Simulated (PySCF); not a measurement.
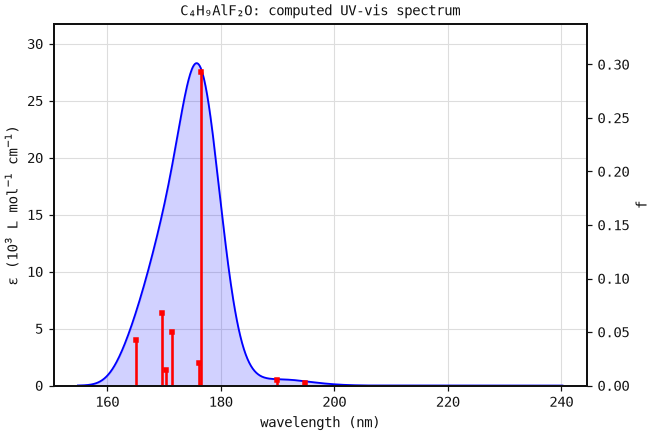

Computed absorption of C₄H₉AlF₂O, SMILES C[O+]([AlH3-])C/C(F)=C\F, singlet. Vertical TDDFT excitations, CAM-B3LYP/def2-SVPD in PySCF, at a GFN2-xTB geometry (no frequency check), gas phase. Only the first 8 singlet excitations are included; each is broadened by a Gaussian of 1/e half-width 0.20 eV. Sticks give oscillator strengths (right axis).

Where is the lowest singlet, and is it bright?

Answer. S1 lies at 6.36 eV (195 nm) with f = 0.002, mainly HOMO → LUMO (70 %); it is dark or nearly so.

Which of the computed transitions is the brightest, and what character does the calculation give it?

Answer. S3 at 7.03 eV (176 nm), f = 0.293, mainly HOMO−2 → LUMO (85 %) (S4 lies within 0.06 eV, too close to order).

Does any vertical transition fall in the visible?

Answer. No singlet lies below 3.1 eV (beyond 400 nm), so at this level no vertical transition falls in the visible.

Note: the tight-binding geometry is rougher than a DFT one and adds to the error; one conformer of a flexible molecule; core orbitals are frozen in the response.

Cost: the TDDFT CAM-B3LYP/def2-SVPD run behind this (17 atoms in its input) took 2.1 min on one thread of Arm Neoverse N1, with a peak memory of 1.1 GiB. The host was shared with other jobs, which can slow a run.
